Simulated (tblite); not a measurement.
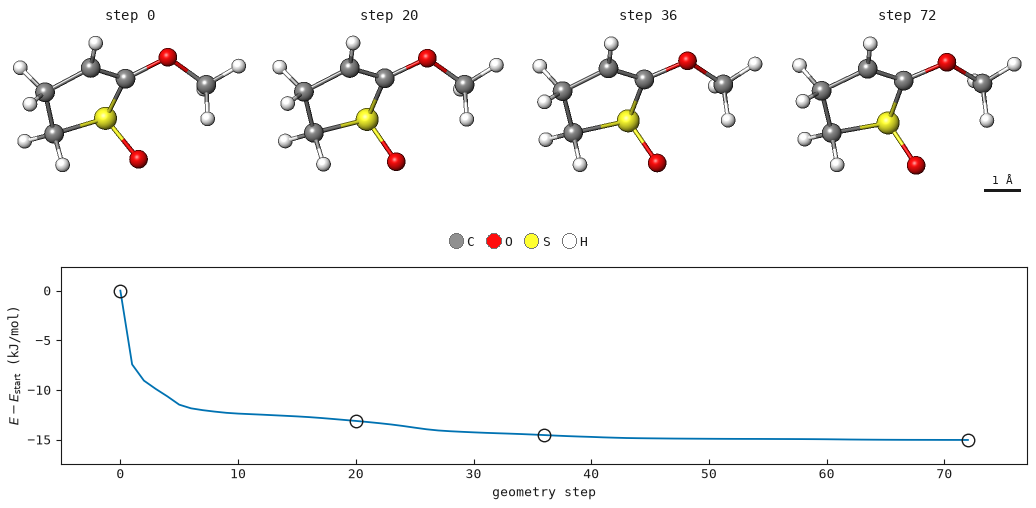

Frames of a relaxation of C₅H₈O₂S, marked on the history of the run. Style: ball-and-stick. Shown from a free direction.

Computed with GFN2-xTB geometry optimisation, gas phase in tblite 0.8.0. 

> What happens along the run?

The largest move after the best rigid fit is that of an O atom, 0.36 Å. Largest moves by element: O 0.36 Å, H 0.35 Å, S 0.24 Å, C 0.18 Å. Among the contacts that change: C–S 1.798 → 1.844 Å, O–S 1.502 → 1.468 Å, C–S 1.832 → 1.852 Å, C–O 1.436 → 1.415 Å. Bond angles that change, for instance: O–C–S 126.7° → 121.3°, O–C–C 121.8° → 125.4°, S–C–H 108.1° → 104.8°. Among other motions, torsion angles change about C–O by about 20°. Over 72 geometry steps the energy falls by 15.0 kJ/mol. From step 0 to 20: an O atom moves most (0.11 Å), energy −13.1 kJ/mol. From step 20 to 36: O and H atoms move most (0.16 Å), energy −1.42 kJ/mol. From step 36 to 72: an H atom moves most (0.15 Å), energy −0.49 kJ/mol.

```csv
step,"E − E(0), kJ/mol"
0,0.00
1,-7.43
2,-9.05
3,-9.89
4,-10.65
5,-11.48
6,-11.84
7,-12.03
8,-12.17
9,-12.30
10,-12.38
13,-12.54
17,-12.81
20,-13.11
23,-13.47
26,-13.95
30,-14.26
33,-14.39
36,-14.54
39,-14.69
43,-14.83
46,-14.88
49,-14.90
52,-14.92
56,-14.93
59,-14.95
62,-14.99
65,-15.01
69,-15.02
72,-15.03
```
